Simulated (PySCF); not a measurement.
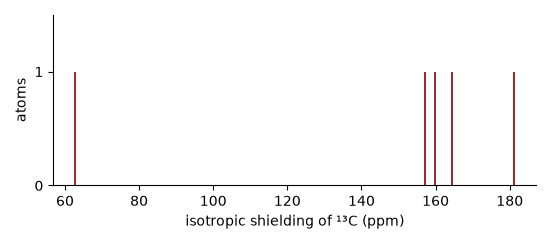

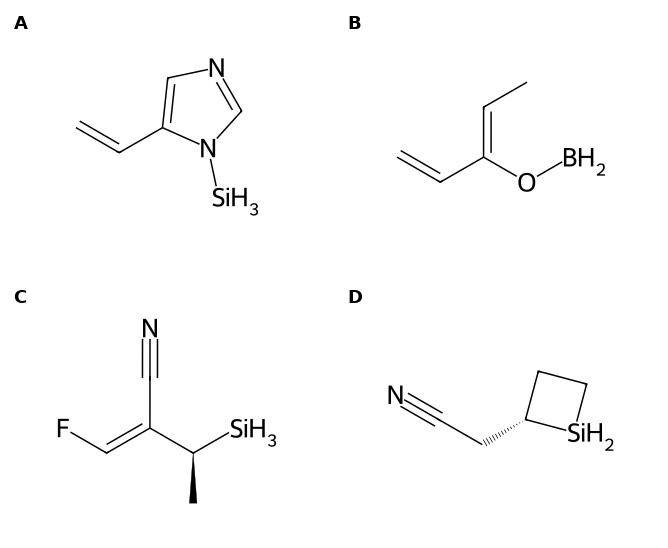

The sticks are computed shieldings of one of the molecules, for one fixed geometry (GFN2-xTB) with near-equal lines merged to their mean. Low shielding means a high chemical shift. Method: GIAO PBE0/pcSseg-1 NMR shielding, non-relativistic, gas phase (PySCF 2.14.0).

Which molecule gives this pattern?

Answer. D, `N#CC[C@@H]1CC[SiH2]1`. Its 5 C atoms give lines at 62.7, 157.2, 159.8, 164.3, 181.2 ppm.

The geometry is semi-empirical. Around B, Si such bond lengths and angles can be off by a tenth of an ångström or more and by several degrees, and values that hang on the shape move with them.

Time and hardware: 4 timed runs behind this (PBE0/pcSseg-1 NMR shielding; inputs of 16 atoms) needed 27 to 32 s of wall time each, on one thread of Arm Neoverse V1 or Arm Neoverse V2. The hosts were shared with other jobs, which can slow a run.
